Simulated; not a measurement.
# Screened interactions in MoBr2 (1T sheet), part 2 of 3

Wanted: the parameters of a Hubbard-Kanamori model for MoBr2 (1T sheet).

Non-magnetic PBEsol, then constrained RPA, plane waves, PAW.

So far. Step 3 (Constrained RPA: Mo t2g, bands v2 to c1, 6×6×1 mesh …): On the Mo t2g shell, screening brings the on-site interaction from 9.9 eV down to U = 2.37 eV.

**4. Constrained RPA: Mo d, bands v2 to c3, 6×6×1 mesh, medium accuracy**

Level of this step: constrained RPA on PBEsol, plane waves, PAW.

Contents of input.yaml:

```yaml
crystal:
  lattice:
    - [0.0, 2.33236136, 2.33236136]
    - [2.33236136, -2.33236136, 0.0]
    - [17.46662, 17.46662, -17.46662]
  atoms:
    - { symbol: Mo, position: [0.0, 0.0, 0.3177617107] }
    - { symbol: Br, position: [0.3333333333, 0.6666666667, 0.3760534074] }
    - { symbol: Br, position: [0.6666666667, 0.3333333333, 0.259470014] }
  periodic: [true, true, false]
kpoints:
  mp_grid: { grid: [12, 12, 1] }
hamiltonian:
  xc: pbesol
scf:
  occupations: { method: gaussian, width: 0.08 }
  n_extra_bands: 19
  max_iter: 150
  lower_state_search: "off"
output:
  crpa:
    kmesh: [6, 6, 1]
    target_bands: [v2, c3]
    projections: [{ species: Mo, l: d, shell: 4 }]
  local_orbitals:
    kmesh: [12, 12, 1]
    orbitals: [{ species: Mo, l: d, shell: 4 }]
    window: { bands: [v2, c3] }
    seedname: lo
```

Run with:

```sh
$ dft run input.yaml --threads 4 --pin off --max-ram 14745MiB --backend cpu --events-out ev --progress --plain --runs-dir out
```

Numbers of over 12 decimals in the logs are rounded to 6 here.

What it wrote:

```text
[...]
Crystal: 3 atoms, lattice volume = 285.050 Å³
Basis set: ecut = 420 eV, 5693 PW (Γ)
Bands: 33, of which v1, the nominal top of the filled ones, is band 14 counted from 1 (13 counted from 0)
Symmetry: 12 space group operations
[...]
k-points: 19 of 144
[...]
SCF iter   1: F=—  HF=-10370.864673 eV  |F-HF|=—  |Δ(HF+E_count)|=         —  Δρ=2.51e-3  dr2=4.94e-2  ethr=1.77e-3  ⟨swp⟩=13.3  Hψ=5621  notcnv=0  defer=156
[...]
SCF iter   7: F=-10370.858339 eV  HF=-10370.858339 eV  |F-HF|=1.06e-8  |Δ(HF+E_count)|=   3.08e-7  Δρ=1.94e-6  dr2=8.08e-9  ethr=3.57e-10  ⟨swp⟩=21.7  Hψ=5835  notcnv=0
SCF 1 converged in 7 iterations: F = -10370.858339 eV  dr2 = 8.08e-9
[...]
cRPA screening: q 1/36
cRPA screening: q 2/36
cRPA screening: q 8/36 (q-point 3)
cRPA screening: q 14/36 (q-point 4)
cRPA screening: q 17/36 (q-point 8)
cRPA screening: q 23/36 (q-point 9)
cRPA screening: q 35/36 (q-point 15)
SCF converged after 7 iterations
Free energy (F): -10370.858339 eV
[...]
Internal energy: -10370.849737 eV  (E = F + TS)
E sigma→0 (E₀):  -10370.854038 eV
Entropy (-TS):   -0.008602 eV (-2.867 meV/atom)
Fermi energy:    -3.663074 eV
[...]
--- Band table (eV; the first three rows and the last of 19) ---
  k-point 0: bands = [... 10 lower, -6.1735, -6.1735, -5.7696, -4.6719, -4.6719, -2.5407, -2.5407, -1.0973, ... 15 higher]
  k-point 1: bands = [... 10 lower, -6.8856, -6.4003, -5.6261, -4.6154, -4.4590, -2.7810, -2.5389, -0.8190, ... 15 higher]
  k-point 2: bands = [... 10 lower, -7.9954, -6.7969, -5.5928, -4.5423, -4.0663, -3.0043, -2.4984, -0.2617, ... 15 higher]
  k-point 18: bands = [... 10 lower, -9.2106, -9.2106, -4.1598, -4.1598, -3.2958, -2.0381, -2.0381, 1.1661, ... 15 higher]
  the weakly bound empty levels are not read free of the cell's end (no_gap_told)
[...]
bands read: the sum over 34 bands ends inside a degenerate multiplet in 1 slot, whose members it reads at an even weight; the widest, k=0: bands 34 to 35 (counted from 1) at 1/2 each
  χ-basis size per q: N_G = 1015..1053
[...]
Site 0, 4D, 5 of 5 d orbitals (Wannier functions 1, 2, 3, 4, 5; wannier90's mr 1, 2, 3, 4, 5):
      screened: U = 3.4193 eV, U' = 2.8659 eV, J = 0.2555 eV
      screened d-shell averages: U_bar = F0 = 2.9766 eV, J_bar = 0.3662 eV
      screened, to within: U = 8.1e-3 eV, U' = 8.1e-3 eV, J = 4.0e-4 eV
      screened d-shell averages, to within: U_bar = 7.4e-3 eV, J_bar = 5.8e-4 eV
      bare: V = 10.6499 eV, V' = 9.8569 eV, J = 0.3526 eV
      bare d-shell averages: V_bar = F0 = 10.0155 eV, J_bar = 0.5112 eV
[...]
```

Wall time 1.9 min (4 threads of Arm Neoverse V1, shared host); peak memory 1.8 GiB.

This step gave:

```yaml
u: 3.419 eV
u_prime_inter_orbital: 2.866 eV
j: 0.2555 eV
bare_v: 10.65 eV
bare_j: 0.3526 eV
stated_bound_on_u: 0.008090 eV
u_over_bare_v: 0.3211
electrons_in_the_window: 4.000
head_of_the_constrained_inverse_dielectric_matrix: 0.6557
least_eigenvalue_of_the_projection_s_overlap: 0.5411
target_functions: 5
bands_in_the_sums: 34
r_m_s_miss_of_the_model_bands: 0.003771 eV
width_of_the_target_bands: 5.089 eV
weight_of_the_projected_orbitals_in_the_window: 0.7446
```

On the Mo d shell, screening brings the on-site interaction from 10.6 eV down to U = 3.42 eV.

Kanamori averages over each shell's functions. Crpa shells, by row:

| site | element | shell | orbitals | U (eV) | U' (eV) | J (eV) | bare V (eV) | bare V' (eV) | bare J (eV) | bound on U (eV) |
| --- | --- | --- | --- | --- | --- | --- | --- | --- | --- | --- |
| 1 | Mo | 4D | 5 | 3.419 | 2.866 | 0.2555 | 10.65 | 9.857 | 0.3526 | 0.00809 |

Density-density elements U_iijj, eV. U matrix, by row:

| orbital | Mo1 dz2 | Mo1 dxz | Mo1 dyz | Mo1 dx2-y2 | Mo1 dxy |
| --- | --- | --- | --- | --- | --- |
| Mo1 dz2 | 3.229 | 2.933 | 2.933 | 2.648 | 2.741 |
| Mo1 dxz | 2.933 | 3.546 | 2.933 | 2.805 | 2.933 |
| Mo1 dyz | 2.933 | 2.933 | 3.546 | 2.805 | 2.933 |
| Mo1 dx2-y2 | 2.648 | 2.805 | 2.805 | 3.229 | 2.997 |
| Mo1 dxy | 2.741 | 2.933 | 2.933 | 2.997 | 3.546 |

Exchange elements U_ijji, eV. J matrix, by row:

| orbital | Mo1 dz2 | Mo1 dxz | Mo1 dyz | Mo1 dx2-y2 | Mo1 dxy |
| --- | --- | --- | --- | --- | --- |
| Mo1 dz2 | - | 0.205 | 0.205 | 0.29 | 0.284 |
| Mo1 dxz | 0.205 | - | 0.292 | 0.258 | 0.292 |
| Mo1 dyz | 0.205 | 0.292 | - | 0.258 | 0.292 |
| Mo1 dx2-y2 | 0.29 | 0.258 | 0.258 | - | 0.178 |
| Mo1 dxy | 0.284 | 0.292 | 0.292 | 0.178 | - |

Projected local orbitals of the target window. The electronic bands at the labelled points (eV, zero at the Fermi level; # counts the bands kept):

| point | #1 | #2 | #3 | #4 | #5 |
| --- | --- | --- | --- | --- | --- |
| Γ | -2.11 | -1.01 | -1.01 | 1.12 | 1.12 |
| M | -2.80 | 0.83 | 0.98 | 1.45 | 2.29 |
| K | -0.50 | -0.50 | 0.37 | 1.62 | 1.62 |
| Γ | -2.11 | -1.01 | -1.01 | 1.12 | 1.12 |

The same for Kohn-Sham, solved directly:

| point | #1 | #2 | #3 | #4 | #5 |
| --- | --- | --- | --- | --- | --- |
| Γ | -2.11 | -1.01 | -1.01 | 1.12 | 1.12 |
| M | -2.80 | 0.83 | 0.98 | 1.45 | 2.29 |
| K | -0.50 | -0.50 | 0.37 | 1.62 | 1.62 |
| Γ | -2.11 | -1.01 | -1.01 | 1.12 | 1.12 |

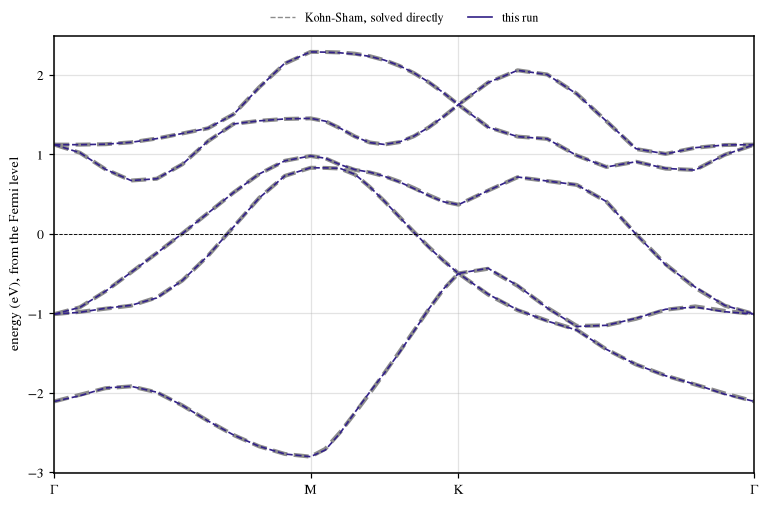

Electronic bands along the path; dashed: Kohn-Sham, solved directly.

Onsite levels, by row:

| orbital | level less Fermi level (eV) |
| --- | --- |
| Mo1 dz2 | 1.318 |
| Mo1 dxz | -0.5464 |
| Mo1 dyz | -0.5464 |
| Mo1 dx2-y2 | 1.318 |
| Mo1 dxy | -0.5464 |

Largest distinct elements between sites. Hoppings, by row:

| from | to | cell | distance (Å) | t (eV) |
| --- | --- | --- | --- | --- |
| Mo1 dyz | Mo1 dyz | 1 0 0 | 3.298 | -0.71 |
| Mo1 dx2-y2 | Mo1 dx2-y2 | 0 -1 0 | 3.298 | -0.2125 |
| Mo1 dz2 | Mo1 dz2 | 1 0 0 | 3.298 | -0.1595 |
| Mo1 dx2-y2 | Mo1 dx2-y2 | 0 2 0 | 6.597 | 0.141 |
| Mo1 dxy | Mo1 dz2 | 2 1 0 | 5.713 | 0.0988 |
| Mo1 dz2 | Mo1 dz2 | -2 -2 0 | 6.597 | 0.0954 |
| Mo1 dx2-y2 | Mo1 dz2 | 1 1 0 | 3.298 | 0.0919 |
| Mo1 dxz | Mo1 dxy | -1 0 0 | 3.298 | 0.0907 |
| Mo1 dx2-y2 | Mo1 dyz | -1 -2 0 | 5.713 | -0.0856 |
| Mo1 dx2-y2 | Mo1 dz2 | -2 -2 0 | 6.597 | -0.0789 |
| Mo1 dz2 | Mo1 dxy | 0 -2 0 | 6.597 | 0.0696 |
| Mo1 dyz | Mo1 dxy | 1 0 0 | 3.298 | 0.0623 |

**5. Constrained RPA: Mo t2g + anion p, bands v8 to c1, 6×6×1 mesh, medium accuracy**

input.yaml, the sections that differ from step 4:

```yaml
output:
  crpa:
    kmesh: [6, 6, 1]
    target_bands: [v8, c1]
    projections:
      - { species: Mo, l: d, shell: 4, orbitals: [dxz, dyz, dxy] }
      - { species: Br, l: p, shell: 4 }
  local_orbitals:
    kmesh: [12, 12, 1]
    orbitals:
      - { species: Mo, l: d, shell: 4, orbitals: [dxz, dyz, dxy] }
      - { species: Br, l: p, shell: 4 }
    window: { bands: [v8, c1] }
    seedname: lo
# crystal, kpoints, hamiltonian, scf: as in step 4
```

What it wrote:

```text
[...]
Crystal: 3 atoms, lattice volume = 285.050 Å³
Basis set: ecut = 420 eV, 5693 PW (Γ)
Bands: 33, of which v1, the nominal top of the filled ones, is band 14 counted from 1 (13 counted from 0)
Symmetry: 12 space group operations
[...]
k-points: 19 of 144
[...]
SCF iter   1: F=—  HF=-10370.864673 eV  |F-HF|=—  |Δ(HF+E_count)|=         —  Δρ=2.51e-3  dr2=4.94e-2  ethr=1.77e-3  ⟨swp⟩=13.3  Hψ=5621  notcnv=0  defer=156
[...]
SCF iter   7: F=-10370.858339 eV  HF=-10370.858339 eV  |F-HF|=1.06e-8  |Δ(HF+E_count)|=   3.08e-7  Δρ=1.94e-6  dr2=8.08e-9  ethr=3.57e-10  ⟨swp⟩=21.7  Hψ=5835  notcnv=0
SCF 1 converged in 7 iterations: F = -10370.858339 eV  dr2 = 8.08e-9
[...]
cRPA screening: q 1/36
cRPA screening: q 2/36
cRPA screening: q 6/36 (q-point 3)
cRPA screening: q 10/36 (q-point 4)
cRPA screening: q 12/36 (q-point 8)
cRPA screening: q 14/36 (q-point 9)
cRPA screening: q 18/36 (q-point 10)
cRPA screening: q 22/36 (q-point 11)
cRPA screening: q 26/36 (q-point 12)
cRPA screening: q 28/36 (q-point 15)
cRPA screening: q 30/36 (q-point 16)
cRPA screening: q 34/36 (q-point 17)
cRPA screening: q 36/36 (q-point 22)
SCF converged after 7 iterations
Free energy (F): -10370.858339 eV
[...]
Internal energy: -10370.849737 eV  (E = F + TS)
E sigma→0 (E₀):  -10370.854038 eV
Entropy (-TS):   -0.008602 eV (-2.867 meV/atom)
Fermi energy:    -3.663074 eV
[...]
--- Band table (eV; the first three rows and the last of 19) ---
  k-point 0: bands = [... 10 lower, -6.1735, -6.1735, -5.7696, -4.6719, -4.6719, -2.5407, -2.5407, -1.0973, ... 15 higher]
  k-point 1: bands = [... 10 lower, -6.8856, -6.4003, -5.6261, -4.6154, -4.4590, -2.7810, -2.5389, -0.8190, ... 15 higher]
  k-point 2: bands = [... 10 lower, -7.9954, -6.7969, -5.5928, -4.5423, -4.0663, -3.0043, -2.4984, -0.2617, ... 15 higher]
  k-point 18: bands = [... 10 lower, -9.2106, -9.2106, -4.1598, -4.1598, -3.2958, -2.0381, -2.0381, 1.1661, ... 15 higher]
  the weakly bound empty levels are not read free of the cell's end (no_gap_told)
[...]
χ-basis size per q: N_G = 1015..1053
[...]
Each shell's averages of U are screened by what lies outside the whole window alone: parameters of one model of all the shells.
    Site 0, 4D, 3 of 5 d orbitals (Wannier functions 1, 2, 3; wannier90's mr 2, 3, 5):
      screened: U = 2.8016 eV, U' = 2.1746 eV, J = 0.2895 eV
      screened, to within: U = 4.4e-3 eV, U' = 4.4e-3 eV, J = 4.5e-4 eV
      bare: V = 11.5856 eV, V' = 10.6692 eV, J = 0.4376 eV
    Site 1, 4P, 3 of 3 p orbitals (Wannier functions 4, 5, 6; wannier90's mr 1, 2, 3):
      screened: U = 4.0291 eV, U' = 3.1262 eV, J = 0.3765 eV
      screened, to within: U = 7.7e-3 eV, U' = 7.7e-3 eV, J = 6.7e-4 eV
      bare: V = 11.7009 eV, V' = 10.2393 eV, J = 0.5956 eV
    Site 2, 4P, 3 of 3 p orbitals (Wannier functions 7, 8, 9; wannier90's mr 1, 2, 3):
      screened: U = 4.0291 eV, U' = 3.1262 eV, J = 0.3765 eV
      screened, to within: U = 7.7e-3 eV, U' = 7.7e-3 eV, J = 6.7e-4 eV
      bare: V = 11.7009 eV, V' = 10.2393 eV, J = 0.5956 eV
[...]
```

Run time: 4.1 min. Hardware: 4 threads; peak memory 1.9 GiB.

Numbers from this step:

| Property | Result |
| --- | --- |
| U | 2.802 eV |
| U prime (inter-orbital) | 2.175 eV |
| J | 0.2895 eV |
| bare V | 11.59 eV |
| bare J | 0.4376 eV |
| stated bound on U | 0.004398 eV |
| U over bare V | 0.2418 |
| electrons in the window | 16.00 |
| head of the constrained inverse dielectric matrix | 0.5744 |
| least eigenvalue of the projection's overlap | 0.4528 |
| target functions | 9 |
| bands in the sums | 30 |
| r.m.s. miss of the model bands | 0.007804 eV |
| width of the target bands | 9.061 eV |
| weight of the projected orbitals in the window | 0.9600 |

On the Mo t2g shell, screening brings the on-site interaction from 11.6 eV down to U = 2.80 eV.

Kanamori averages over each shell's functions. Crpa shells, by row:

| site | element | shell | orbitals | U (eV) | U' (eV) | J (eV) | bare V (eV) | bare V' (eV) | bare J (eV) | bound on U (eV) |
| --- | --- | --- | --- | --- | --- | --- | --- | --- | --- | --- |
| 1 | Mo | 4D | 3 | 2.802 | 2.175 | 0.2895 | 11.59 | 10.67 | 0.4376 | 0.004398 |
| 2 | Br | 4P | 3 | 4.029 | 3.126 | 0.3765 | 11.7 | 10.24 | 0.5956 | 0.007677 |
| 3 | Br | 4P | 3 | 4.029 | 3.126 | 0.3765 | 11.7 | 10.24 | 0.5956 | 0.007677 |

Projected local orbitals of the target window. Electronic bands along the path, in eV, zero at the Fermi level; # counts the bands kept:

| point | #5 | #6 | #7 | #8 | #9 |
| --- | --- | --- | --- | --- | --- |
| Γ | -2.51 | -2.51 | -2.11 | -1.01 | -1.01 |
| M | -4.98 | -3.72 | -2.80 | 0.83 | 0.98 |
| K | -5.55 | -5.55 | -0.50 | -0.50 | 0.37 |
| Γ | -2.51 | -2.51 | -2.11 | -1.01 | -1.01 |

The same for Kohn-Sham, solved directly:

| point | #5 | #6 | #7 | #8 | #9 |
| --- | --- | --- | --- | --- | --- |
| Γ | -2.51 | -2.51 | -2.11 | -1.01 | -1.01 |
| M | -4.98 | -3.72 | -2.80 | 0.83 | 0.98 |
| K | -5.55 | -5.55 | -0.50 | -0.50 | 0.37 |
| Γ | -2.51 | -2.51 | -2.11 | -1.01 | -1.01 |

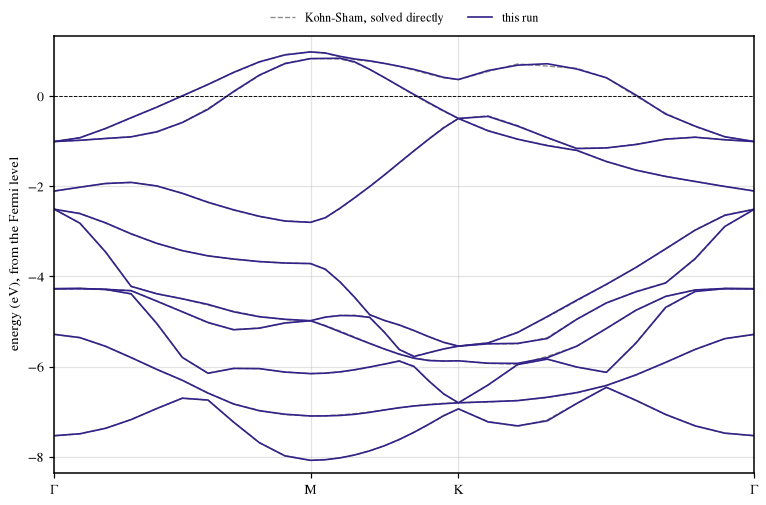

Electronic bands along the path; dashed: Kohn-Sham, solved directly.

(Part 2 of 3 ends here.)

[Paths, hosts, dates, memory and timing lines, banners, echoed tables and standing remarks are left out of the program output.]

[Logs are printed without paths, hosts, clocks, repeated set-up lines and the standing remarks that a program may print on its own settings, such as how far it seeks lower states.]

[Runs of the session that timed out or met a known fault of the program may be left out.]

[Hosts, paths, dates, database ids (printed as entryN), source tags and the programs' standing remarks are cut or masked in the printed files.]
